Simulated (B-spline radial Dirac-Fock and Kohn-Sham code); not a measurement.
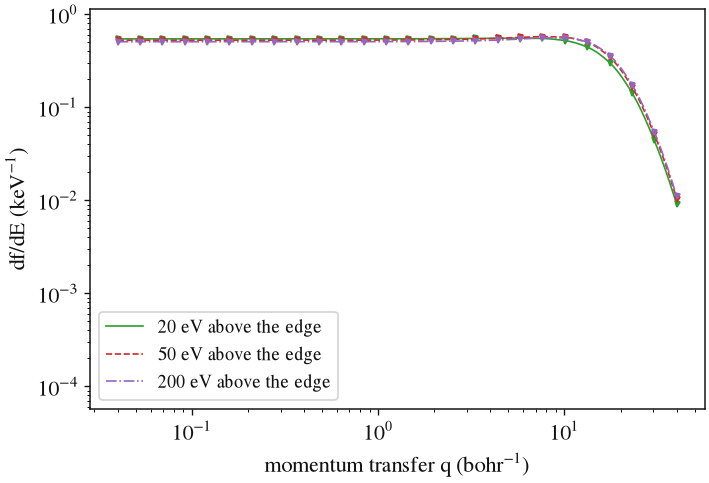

**Figure.** The generalised oscillator strength of one subshell against momentum transfer, at the energies in the key. It refers to neutral Es, M3 (3p3/2) edge at 5246.7 eV (a computed orbital energy). Computed with a B-spline radial code: first Born approximation, a Dirac–Hartree–Slater potential with a Latter tail, continuum alone (no white lines).

Describe what the figure shows.

At 200 eV above the edge the optical limit (small q) is 0.506 keV⁻¹; the strength rises to 0.556 keV⁻¹ at q ≈ 10 bohr⁻¹ and has dropped to half near q ≈ 20 bohr⁻¹. At 20 eV above the edge the optical limit is 0.543 keV⁻¹.
